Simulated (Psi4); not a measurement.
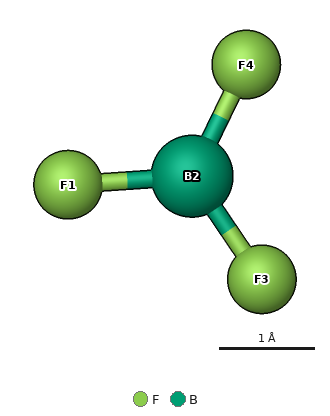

The input geometry (ball-and-stick view, seen at a tilt; atoms are numbered from 1 in the order of the input). Bond lengths as drawn: B–F 1.31 Å.

## Molecular dynamics, with input and output: BF₃ (part 1 of 2)

- system: BF₃
- method: wB97X-D/6-31G*, RKS (Psi4 1.11)

The geometry comes from this level: PBE0-D4/def2-TZVP.

The input (run_ase.py):
```python
import numpy as np
from ase.calculators.psi4 import Psi4
from ase import Atoms
from ase import units
from ase.md.velocitydistribution import MaxwellBoltzmannDistribution, Stationary
from ase.md.verlet import VelocityVerlet

atoms = Atoms(['F', 'B', 'F', 'F'], positions=[
    [0.543870, 0.210740, 1.174280],
    [0.000020, 0.000000, 0.000010],
    [-0.265170, -1.223510, -0.389620],
    [-0.278730, 1.012770, -0.784660],
])
calc = Psi4(atoms=atoms, method='wb97x-d', basis='6-31G*', memory='1600MB', num_threads=1, charge=0, multiplicity=1, label='psi4-calc')
atoms.calc = calc

MaxwellBoltzmannDistribution(atoms, temperature_K=600.0, rng=np.random.default_rng(488))
Stationary(atoms)
dyn = VelocityVerlet(atoms, 0.5 * units.fs)
def show():
    ep, ek = atoms.get_potential_energy(), atoms.get_kinetic_energy()
    print(f'step {dyn.nsteps:3d}  Epot {ep:14.6f}  Ekin {ek:9.6f}  Etot {ep + ek:14.6f} eV  T {atoms.get_temperature():7.1f} K')
dyn.attach(show)
dyn.run(25)
```

Command:
```bash
python run_ase.py
```

What the program printed:
```
gradient() will perform analytic gradient computation.

   => Loading Basis Set <=

    Name: 6-31G*
    Role: ORBITAL
    Keyword: BASIS

   => WB97X-D: Empirical Dispersion <=

    Chai and Head-Gordon Dispersion Correction

        s6 =       1.000000

         ---------------------------------------------------------
                                   SCF
                              RKS Reference
                        1 Threads,   1525 MiB Core
         ---------------------------------------------------------

  ==> Geometry <==

    Molecular point group: c1
    Full point group: C1

    Geometry (in Angstrom), charge = 0, multiplicity = 1:

       Center              X                  Y                   Z               Mass
    ------------   -----------------  -----------------  -----------------  -----------------
         F            0.475096349969     0.278209819461     1.170519325513    18.998403162730
         B            0.054368005557    -0.010595238467    -0.044499462716    11.009305360000
         F           -0.246642584493    -1.286287279507    -0.349052902980    18.998403162730
         F           -0.259959254115     1.014217250567    -0.795679614599    18.998403162730

  Running in c1 symmetry.

  Rotational constants: A =      0.35999  B =      0.31906  C =      0.16935 [cm^-1]
  Rotational constants: A =  10792.33567  B =   9565.22381  C =   5077.00905 [MHz]
  Nuclear repulsion =  110.176748099052389

  Charge       = 0
  Multiplicity = 1
  Electrons    = 32
  Nalpha       = 16
  Nbeta        = 16

  ==> Algorithm <==

  SCF Algorithm Type is DF.
  DIIS enabled.
  MOM disabled.
  Fractional occupation disabled.
  Guess Type is SAD.
  Energy threshold   = 1.00e-08
  Density threshold  = 1.00e-08
  Integral threshold = 1.00e-12

  ==> Primary Basis <==

  Basis Set: 6-31G*
    Blend: 6-31G*
    Number of shells: 24
    Number of basis functions: 60
    Number of Cartesian functions: 60
    Spherical Harmonics?: false
    Max angular momentum: 2

  ==> DFT Potential <==

   => LibXC <=

    Version 7.1.2

   => Composite Functional: WB97X-D <=

    wB97X-D Hyb-GGA Exchange-Correlation Functional

    Deriv               =              1
    GGA                 =           TRUE
    Meta                =          FALSE

    Exchange Hybrid     =           TRUE
    MP2 Hybrid          =          FALSE

   => Exchange-Correlation Functionals <=

    1.0000   wB97X-D range-separated functional

   => Exact (HF) Exchange <=

    0.7780            HF,LR [omega = 0.2000]
    0.2220               HF

   => LibXC Density Thresholds  <==

    XC_HYB_GGA_XC_WB97X_D:  1.00E-14

   => Molecular Quadrature <=

    Radial Scheme          =       TREUTLER
    Pruning Scheme         =           NONE
    Nuclear Scheme         =       TREUTLER

    Blocking Scheme        =         OCTREE
    BS radius alpha        =              1
    Pruning alpha          =              1
    Radial Points          =             75
    Spherical Points       =            302
    Total Points           =          86752
    Total Blocks           =            709
    Max Points             =            256
    Max Functions          =             59
    Weights Tolerance      =       1.00E-15

   => Loading Basis Set <=

    Name: (6-31G* AUX)
    Role: JKFIT
    Keyword: DF_BASIS_SCF

  ==> Integral Setup <==

  DFHelper Memory: AOs need 0.028 GiB; user supplied 0.981 GiB.
  SCF_SUBTYPE=INCORE selected. In-core MEM_DF algorithm will be used.
  Using in-core AOs.

  ==> MemDFJK: Density-Fitted J/K Matrices <==

    J tasked:                   Yes
    K tasked:                   Yes
    wK tasked:                  Yes
    Omega:                2.000E-01
    Memory [MiB]:              1004
    Algorithm:                 Core
    Schwarz Cutoff:           1E-12
    Mask sparsity (%):       0.1667
    Fitting Condition:        1E-10

   => Auxiliary Basis Set <=

  Basis Set: (6-31G* AUX)
    Blend: CC-PVDZ-JKFIT
    Number of shells: 96
    Number of basis functions: 324
    Number of Cartesian functions: 324
    Spherical Harmonics?: false
    Max angular momentum: 3

  Cached 100.0% of DFT collocation blocks in 0.136 [GiB].

  Minimum eigenvalue in the overlap matrix is 4.7499325396E-03.
  Reciprocal condition number of the overlap matrix is 8.1194164511E-04.
    Using symmetric orthogonalization.

  ==> Pre-Iterations <==

  SCF Guess: Superposition of Atomic Densities via on-the-fly atomic UHF (no occupation information).

   -------------------------
    Irrep   Nso     Nmo
   -------------------------
     A         60      60
   -------------------------
    Total      60      60
   -------------------------

  ==> Iterations <==

                           Total Energy        Delta E     RMS |[F,P]|

   @DF-RKS iter SAD:  -323.78033574030167   -3.23780e+02   0.00000e+00
   @DF-RKS iter   1:  -324.37599996946381   -5.95664e-01   8.66012e-03 ADIIS/DIIS
   @DF-RKS iter   2:  -324.37167804729609    4.32192e-03   9.27667e-03 ADIIS/DIIS
   @DF-RKS iter   3:  -324.46025546248848   -8.85774e-02   1.37756e-04 ADIIS/DIIS
   @DF-RKS iter   4:  -324.46028482352034   -2.93610e-05   7.38193e-05 DIIS
   @DF-RKS iter   5:  -324.46029007694108   -5.25342e-06   2.59189e-05 DIIS
   @DF-RKS iter   6:  -324.46029081341635   -7.36475e-07   1.52164e-06 DIIS
   @DF-RKS iter   7:  -324.46029081844688   -5.03053e-09   3.26873e-07 DIIS
   @DF-RKS iter   8:  -324.46029081869750   -2.50623e-10   1.20612e-07 DIIS
   @DF-RKS iter   9:  -324.46029081871387   -1.63709e-11   6.21290e-08 DIIS
   @DF-RKS iter  10:  -324.46029081871870   -4.83169e-12   5.97656e-09 DIIS
  Energy and wave function converged.

  ==> Post-Iterations <==

   Electrons on quadrature grid:
      Ntotal   =   32.0000021720 ; deviation = 2.172e-06

    Orbital Energies [Eh]
    ---------------------

    Doubly Occupied:

       1A    -24.862191     2A    -24.856976     3A    -24.853981
       4A     -7.021923     5A     -1.365664     6A     -1.327843
       7A     -1.320458     8A     -0.690980     9A     -0.651209
      10A     -0.646977    11A     -0.610240    12A     -0.547703
      13A     -0.540760    14A     -0.535360    15A     -0.530215
      16A     -0.501984

    Virtual:

      17A      0.104614    18A      0.191696    19A      0.331575
      20A      0.350132    21A      0.463156    22A      0.577156
      23A      0.593650    24A      0.627728    25A      1.147869
      26A      1.152293    27A      1.158760    28A      1.180688
      29A      1.196557    30A      1.359614    31A      1.362743
      32A      1.375198    33A      1.396815    34A      1.413789
      35A      1.461548    36A      1.486792    37A      1.642861
      38A      1.703459    39A      1.846862    40A      1.867586
      41A      1.869999    42A      1.894706    43A      1.899641
      44A      1.908123    45A      1.931347    46A      1.971620
      47A      2.053896    48A      2.064416    49A      2.240329
      50A      2.526535    51A      2.572084    52A      2.891196
      53A      2.917495    54A      3.136672    55A      3.159505
      56A      3.436298    57A      3.624814    58A      4.488138
      59A      4.511165    60A      4.548580

    Final Occupation by Irrep:
              A
    DOCC [    16 ]
    NA   [    16 ]
    NB   [    16 ]

  @DF-RKS Final Energy:  -324.46029081871870

   => Energetics <=

    Nuclear Repulsion Energy =            110.1767480990523893
    One-Electron Energy =                -670.3363526212176566
    Two-Electron Energy =                 260.8505868265456797
    DFT Exchange-Correlation Energy =     -25.1510313853215592
    Empirical Dispersion Energy =          -0.0002417377774921
    VV10 Nonlocal Energy =                  0.0000000000000000
    Total Energy =                       -324.4602908187187040

Computation Completed

Properties will be evaluated at   0.000000,   0.000000,   0.000000 [a0]

Properties computed using the SCF density matrix

 Multipole Moments:

 ------------------------------------------------------------------------------------
     Multipole            Electronic (a.u.)      Nuclear  (a.u.)        Total (a.u.)
 ------------------------------------------------------------------------------------

 L = 1.  Multiply by 2.5417464519 to convert [e a0] to [Debye]
 Dipole X            :          0.1379978           -0.0221275            0.1158703
 Dipole Y            :          0.0008274            0.0043122            0.0051396
 Dipole Z            :         -0.1226165            0.0181111           -0.1045054
 Magnitude           :                                                    0.1561209

 ------------------------------------------------------------------------------------

	total time  =          2 seconds =       0.03 minutes

         ------------------------------------------------------------
                                   SCF GRAD
         ------------------------------------------------------------

  ==> Geometry <==

    Molecular point group: c1
    Full point group: C1

    Geometry (in Angstrom), charge = 0, multiplicity = 1:

       Center              X                  Y                   Z               Mass
    ------------   -----------------  -----------------  -----------------  -----------------
         F            0.475096349969     0.278209819461     1.170519325513    18.998403162730
         B            0.054368005557    -0.010595238467    -0.044499462716    11.009305360000
         F           -0.246642584493    -1.286287279507    -0.349052902980    18.998403162730
         F           -0.259959254115     1.014217250567    -0.795679614599    18.998403162730

  Nuclear repulsion =  110.176748099052389

  ==> Basis Set <==

  Basis Set: 6-31G*
    Blend: 6-31G*
    Number of shells: 24
    Number of basis functions: 60
    Number of Cartesian functions: 60
    Spherical Harmonics?: false
    Max angular momentum: 2

  ==> DFJKGrad: Density-Fitted SCF Gradients <==

    Gradient:                    1
    J tasked:                  Yes
    K tasked:                  Yes
    wK tasked:                 Yes
    Omega:               2.000E-01
    Integrals threads:           1
    Memory [MiB]:             1144
    Schwarz Cutoff:          1E-12
    Fitting Condition:       1E-10

   => Auxiliary Basis Set <=

  Basis Set: (6-31G* AUX)
    Blend: CC-PVDZ-JKFIT
    Number of shells: 96
    Number of basis functions: 324
    Number of Cartesian functions: 324
    Spherical Harmonics?: false
    Max angular momentum: 3

  ==> DFT Potential <==

   => LibXC <=

    Version 7.1.2

   => Composite Functional: WB97X-D <=

    wB97X-D Hyb-GGA Exchange-Correlation Functional

    Deriv               =              1
    GGA                 =           TRUE
    Meta                =          FALSE

    Exchange Hybrid     =           TRUE
    MP2 Hybrid          =          FALSE

   => Exchange-Correlation Functionals <=

    1.0000   wB97X-D range-separated functional

   => Exact (HF) Exchange <=

    0.7780            HF,LR [omega = 0.2000]
    0.2220               HF

   => LibXC Density Thresholds  <==

    XC_HYB_GGA_XC_WB97X_D:  1.00E-14

   => Molecular Quadrature <=

    Radial Scheme          =       TREUTLER
    Pruning Scheme         =           NONE
    Nuclear Scheme         =       TREUTLER

    Blocking Scheme        =         OCTREE
    BS radius alpha        =              1
    Pruning alpha          =              1
    Radial Points          =             75
    Spherical Points       =            302
    Total Points           =          86752
    Total Blocks           =            709
    Max Points             =            256
    Max Functions          =             59
    Weights Tolerance      =       1.00E-15

  -Total Gradient:
     Atom            X                  Y                   Z
    ------   -----------------  -----------------  -----------------
       1       -0.008736333977     0.006870785570    -0.000348144695
       2        0.022048075882     0.015874513325    -0.017216493489
       3       -0.011234726307    -0.026740089219     0.001950393991
       4       -0.001785525916     0.004026317784     0.015549170025

	total time  =          0 seconds =       0.00 minutes
```

Standard output:
```
step   0  Epot   -8829.117908  Ekin  0.240827  Etot   -8828.877081 eV  T   465.8 K
step   1  Epot   -8829.116070  Ekin  0.238976  Etot   -8828.877094 eV  T   462.2 K
step   2  Epot   -8829.110575  Ekin  0.233474  Etot   -8828.877101 eV  T   451.6 K
step   3  Epot   -8829.101875  Ekin  0.224801  Etot   -8828.877074 eV  T   434.8 K
step   4  Epot   -8829.090620  Ekin  0.213601  Etot   -8828.877020 eV  T   413.1 K
step   5  Epot   -8829.077611  Ekin  0.200664  Etot   -8828.876948 eV  T   388.1 K
step   6  Epot   -8829.063736  Ekin  0.186869  Etot   -8828.876867 eV  T   361.4 K
step   7  Epot   -8829.049902  Ekin  0.173117  Etot   -8828.876785 eV  T   334.8 K
step   8  Epot   -8829.036961  Ekin  0.160255  Etot   -8828.876707 eV  T   309.9 K
step   9  Epot   -8829.025648  Ekin  0.149017  Etot   -8828.876631 eV  T   288.2 K
step  10  Epot   -8829.016527  Ekin  0.139969  Etot   -8828.876557 eV  T   270.7 K
step  11  Epot   -8829.009964  Ekin  0.133476  Etot   -8828.876488 eV  T   258.2 K
step  12  Epot   -8829.006107  Ekin  0.129677  Etot   -8828.876430 eV  T   250.8 K
step  13  Epot   -8829.004884  Ekin  0.128489  Etot   -8828.876395 eV  T   248.5 K
step  14  Epot   -8829.006013  Ekin  0.129622  Etot   -8828.876391 eV  T   250.7 K
step  15  Epot   -8829.009031  Ekin  0.132616  Etot   -8828.876416 eV  T   256.5 K
step  16  Epot   -8829.013349  Ekin  0.136884  Etot   -8828.876465 eV  T   264.7 K
```

Timing: the Psi4 run behind this (4 atoms in its input) took 62 s on one thread of Intel Xeon 6975P-C (Granite Rapids). The host was shared, so the time is rough.
